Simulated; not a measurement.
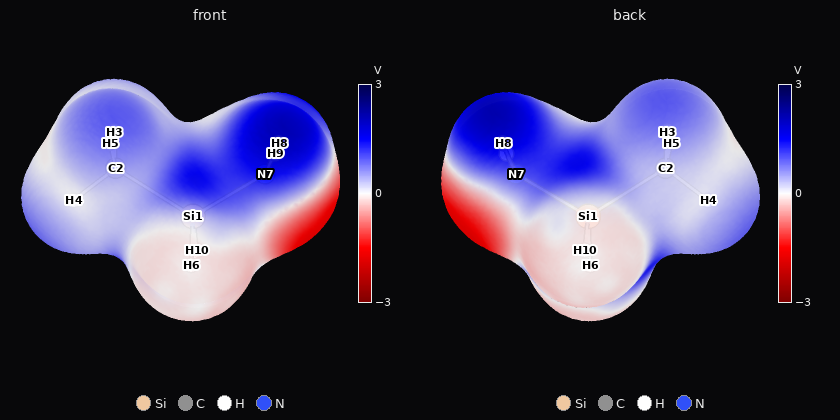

CH7NSi. The electrostatic potential painted on the density surface at 0.004 e/bohr³, seen from the front and from behind; the colour scale runs from red (negative) to blue (positive).

All numbers below come from RKS PBE-D4/def2-SVP.

Input

```
crystal:
  periodic: [false, false, false]
  atoms:
    - { symbol: Si, position_ang: [0.262904, 0.072186, 0.014136] }
    - { symbol: C, position_ang: [0.831104, 0.022682, 1.788435] }
    - { symbol: H, position_ang: [0.070544, -0.067887, 2.59209] }
    - { symbol: H, position_ang: [1.531349, -0.837732, 1.876546] }
    - { symbol: H, position_ang: [1.41982, 0.946603, 1.983645] }
    - { symbol: H, position_ang: [1.665225, 0.137712, -0.408961] }
    - { symbol: "N", position_ang: [-0.718933, 1.39243, -0.520921] }
    - { symbol: H, position_ang: [-1.679909, 1.277655, -0.837426] }
    - { symbol: H, position_ang: [-0.423869, 2.369318, -0.490189] }
    - { symbol: H, position_ang: [-0.439136, -1.183467, -0.420554] }
basis:
  gaussian: { orbitals: def2-SVP }
hamiltonian:
  xc: pbe
  dispersion: d4
relax:
  f_tol: 0.03
  max_steps: 50
output:
  orbitals: {}
```

Command:

```sh
dft run input.yaml --threads 1 --pin off --max-ram 2048MiB --backend cpu --events-out ev --progress --plain --runs-dir out
```

The fields are those of the run's last geometry, not of the input's.

> Where is the surface potential most negative and most positive?

The most negative region (about −1.7 V) lies over N7, the most positive (about +2.0 V) over H8 and H9. N7 is a likely acceptor of a hydrogen bond.

Time and hardware: the PBE-D4/def2-SVP relaxation behind this (10 atoms in its input) took 35 s on one thread of Arm Neoverse V1, with a peak memory of 0.12 GiB. The host was shared with other jobs. The program was a development build.
